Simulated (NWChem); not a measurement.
CH3F3OSn: energy and gradient calculation

- system: CH3F3OSn, SMILES FC(F)(F)[O][SnH3]
- method: HF/def2-SVP, RHF, core potentials def2-SVP (NWChem 7.3.0)

The geometry comes from this level: PBE0-D4/def2-TZVP.

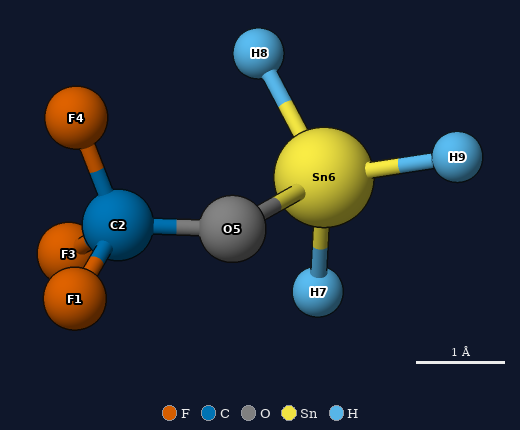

The input geometry (ball-and-stick view, seen at a tilt; atoms are numbered from 1 in the order of the input). Sticks mark near contacts.

**Input file**
```
echo
start m1
title "CH3F3OSn gradient"
memory 2200 mb
charge 0
geometry noautosym nocenter noautoz
 F     2.155800    0.082500   -1.496300
 C     1.001700   -0.310200   -0.957500
 F     0.012900    0.082400   -1.806200
 F     0.989900   -1.658100   -0.989100
 O     0.849300    0.174000    0.248800
 Sn   -0.964800    0.361600    1.099400
 H    -1.622400    1.782700    0.447400
 H    -1.819900   -1.050300    0.708500
 H    -0.513900    0.489200    2.727800
end
basis "ao basis" spherical bse
 F library def2-SVP
 C library def2-SVP
 O library def2-SVP
 Sn library def2-SVP
 H library def2-SVP
end
ecp bse
 Sn library def2-SVP
end
scf
 nopen 0
 rhf
 thresh 1e-08
 maxiter 80
 print low
end
task scf gradient
```

Launched with:
```bash
nwchem m1.nw > m1.out
```

**Output**
```
============================== echo of input deck ==============================
echo
start m1
title "CH3F3OSn gradient"
memory 2200 mb
charge 0
geometry noautosym nocenter noautoz
 F     2.155800    0.082500   -1.496300
 C     1.001700   -0.310200   -0.957500
 F     0.012900    0.082400   -1.806200
 F     0.989900   -1.658100   -0.989100
 O     0.849300    0.174000    0.248800
 Sn   -0.964800    0.361600    1.099400
 H    -1.622400    1.782700    0.447400
 H    -1.819900   -1.050300    0.708500
 H    -0.513900    0.489200    2.727800
end
basis "ao basis" spherical bse
 F library def2-SVP
 C library def2-SVP
 O library def2-SVP
 Sn library def2-SVP
 H library def2-SVP
end
ecp bse
 Sn library def2-SVP
end
scf
 nopen 0
 rhf
 thresh 1e-08
 maxiter 80
 print low
end
task scf gradient
================================================================================

             Northwest Computational Chemistry Package (NWChem) 7.3.0
             --------------------------------------------------------

           Job information
           ---------------

    nwchem branch   = 7.3.0
    use scalapack   = T
    input           = m1.nw
    prefix          = m1.
    data base       = ./m1.db
    status          = startup
    nproc           =        1

           Memory information
           ------------------

    heap     =     72089596 doubles =      550.0 Mbytes
    stack    =     72089601 doubles =      550.0 Mbytes
    global   =    144179200 doubles =     1100.0 Mbytes (distinct from heap & stack)
    total    =    288358397 doubles =     2200.0 Mbytes
    verify   = yes
    hardfail = no

           Directory information
           ---------------------

  0 permanent = .
  0 scratch   = .

                                NWChem Input Module
                                -------------------

                                 CH3F3OSn gradient
                                 -----------------

 Scaling coordinates for geometry "geometry" by  1.889725989
 (inverse scale =  0.529177249)

                             Geometry "geometry" -> ""
                             -------------------------

 Output coordinates in angstroms (scale by  1.889725989 to convert to a.u.)

  No.       Tag          Charge          X              Y              Z
 ---- ---------------- ---------- -------------- -------------- --------------
    1 F                    9.0000     2.15580000     0.08250000    -1.49630000
    2 C                    6.0000     1.00170000    -0.31020000    -0.95750000
    3 F                    9.0000     0.01290000     0.08240000    -1.80620000
    4 F                    9.0000     0.98990000    -1.65810000    -0.98910000
    5 O                    8.0000     0.84930000     0.17400000     0.24880000
    6 Sn                  50.0000    -0.96480000     0.36160000     1.09940000
    7 H                    1.0000    -1.62240000     1.78270000     0.44740000
    8 H                    1.0000    -1.81990000    -1.05030000     0.70850000
    9 H                    1.0000    -0.51390000     0.48920000     2.72780000

      Atomic Mass
      -----------

      F                 18.998400
      C                 12.000000
      O                 15.994910
      Sn               117.901800
      H                  1.007825

 Effective nuclear repulsion energy (a.u.)     622.5539062280

            Nuclear Dipole moment (a.u.)
            ----------------------------
        X                 Y               Z
 ---------------- ---------------- ----------------
   -20.7193336840    10.1924260920    31.1326687441

            XYZ format geometry
            -------------------
     9
 geometry
 F                     2.15580000     0.08250000    -1.49630000
 C                     1.00170000    -0.31020000    -0.95750000
 F                     0.01290000     0.08240000    -1.80620000
 F                     0.98990000    -1.65810000    -0.98910000
 O                     0.84930000     0.17400000     0.24880000
 Sn                   -0.96480000     0.36160000     1.09940000
 H                    -1.62240000     1.78270000     0.44740000
 H                    -1.81990000    -1.05030000     0.70850000
 H                    -0.51390000     0.48920000     2.72780000

 ==============================================================================
                                internuclear distances
 ------------------------------------------------------------------------------
       center one      |      center two      | atomic units |  angstroms
 ------------------------------------------------------------------------------
    2 C                |   1 F                |     2.51870  |     1.33284
    3 F                |   2 C                |     2.57180  |     1.36094
    4 F                |   2 C                |     2.54796  |     1.34832
    5 O                |   2 C                |     2.47319  |     1.30875
    6 Sn               |   5 O                |     3.80285  |     2.01238
    7 H                |   6 Sn               |     3.20534  |     1.69619
    8 H                |   6 Sn               |     3.20556  |     1.69631
    9 H                |   6 Sn               |     3.20211  |     1.69448
 ------------------------------------------------------------------------------
                         number of included internuclear distances:          8
 ==============================================================================

 ==============================================================================
                                 internuclear angles
 ------------------------------------------------------------------------------
        center 1       |       center 2       |       center 3       |  degrees
 ------------------------------------------------------------------------------
    1 F                |   2 C                |   3 F                |   106.98
    1 F                |   2 C                |   4 F                |   107.02
    1 F                |   2 C                |   5 O                |   111.37
    3 F                |   2 C                |   4 F                |   105.51
    3 F                |   2 C                |   5 O                |   112.55
    4 F                |   2 C                |   5 O                |   112.98
    2 C                |   5 O                |   6 Sn               |   121.94
    5 O                |   6 Sn               |   7 H                |   105.37
    5 O                |   6 Sn               |   8 H                |   106.23
    5 O                |   6 Sn               |   9 H                |    99.98
    7 H                |   6 Sn               |   8 H                |   114.41
    7 H                |   6 Sn               |   9 H                |   114.17
    8 H                |   6 Sn               |   9 H                |   114.73
 ------------------------------------------------------------------------------
                            number of included internuclear angles:         13
 ==============================================================================

                      Basis "ao basis" -> "" (spherical)
                      -----
  [basis functions not shown]

 Summary of "ao basis" -> "" (spherical)
 ------------------------------------------------------------------------------
       Tag                 Description            Shells   Functions and Types
 ---------------- ------------------------------  ------  ---------------------
 F                          def2-SVP                 6       14   3s2p1d
 C                          def2-SVP                 6       14   3s2p1d
 O                          def2-SVP                 6       14   3s2p1d
 Sn                         def2-SVP                10       26   4s4p2d
 H                          def2-SVP                 3        5   2s1p

                 ECP       "ecp basis" -> "" (cartesian)
                -----
  [basis functions not shown]

                                 NWChem SCF Module
                                 -----------------

                                 CH3F3OSn gradient

  ao basis        = "ao basis"
  functions       =   111
  atoms           =     9
  closed shells   =    33
  open shells     =     0
  charge          =   0.00
  wavefunction    = RHF
  input vectors   = atomic
  output vectors  = ./m1.movecs
  use symmetry    = F
  symmetry adapt  = F

 Forming initial guess at       0.1s

 Starting SCF solution at       0.5s

       Final RHF  results
       ------------------

         Total SCF energy =   -625.827726861701
      One-electron energy =  -1732.168779875723
      Two-electron energy =    713.487358207440
 Nuclear repulsion energy =    392.853694806581

        Time for solution =     20.5s

                              NWChem Gradients Module
                              -----------------------

                         RHF ENERGY GRADIENTS

    atom               coordinates                        gradient
                 x          y          z           x          y          z
   1 F       4.073871   0.155902  -2.827597    0.023707   0.008571  -0.008248
   2 C       1.892939  -0.586193  -1.809413   -0.012596   0.003361   0.009793
   3 F       0.024377   0.155713  -3.413223   -0.019680   0.008139  -0.018659
   4 F       1.870640  -3.133355  -1.869128    0.000866  -0.028427  -0.000660
   5 O       1.604944   0.328812   0.470164    0.000497   0.011296   0.025884
   6 Sn     -1.823208   0.683325   2.077565    0.005457  -0.003047  -0.007180
   7 H      -3.065891   3.368815   0.845463    0.000463   0.000301  -0.000380
   8 H      -3.439112  -1.984779   1.338871    0.000036  -0.000237  -0.000077
   9 H      -0.971130   0.924454   5.154795    0.001251   0.000042  -0.000474

 Task  times  cpu:       27.0s     wall:       27.0s
 Total times  cpu:       27.1s     wall:       27.1s
```

**Key numbers**

| quantity | value |
| --- | --- |
| outcome | converged |
| total energy | −625.827727 hartree |
| basis functions | 111 |
| largest force | 1.463 eV/Å |
| hardware | 1 thread of Intel Xeon (Sapphire Rapids), 16 GiB of memory available, shared host |
| wall time | 28 s |
| peak memory | 0.1 GiB |
